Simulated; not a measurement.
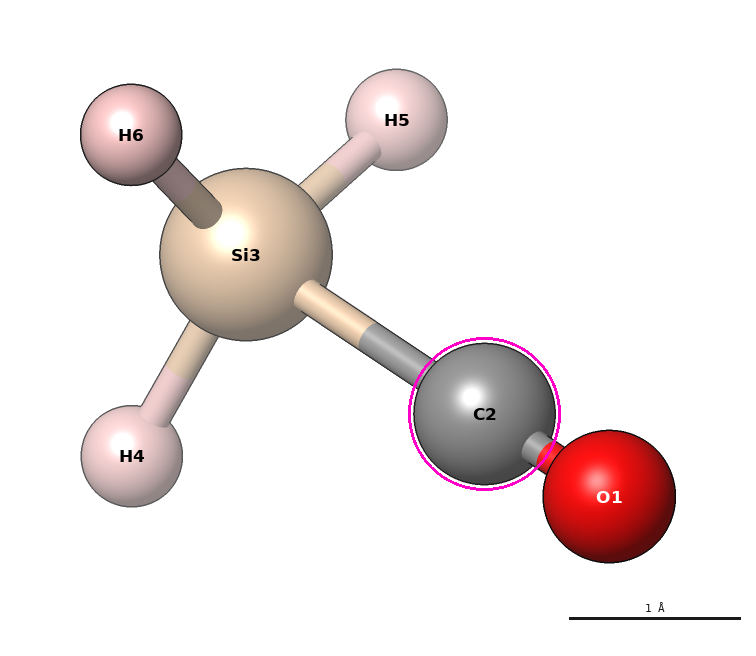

Simulated data, not a measurement (program: the program).

Orthographic view. Atoms fade into the background with distance from the viewer. State: charge +1, singlet. Geometry: moved along internal coordinates away from the minimum.

Q: Name the neighbours of the circled atom.

A: The circled atom is C2; it is bonded to O1, Si3.

Q: Which atom is nearest the viewer?

A: O1, 1.2 Å in front of the mean position.

Q: Of Si3 and H6, which is nearer the viewer?

A: H6; the bond to Si3 points away from the viewer, so it looks shorter than its 1.47 Å.

The run behind this (6 atoms in its input) took 1.3 s of wall time on 2 threads of Arm Neoverse V1. The host was shared, and the program was a development build.
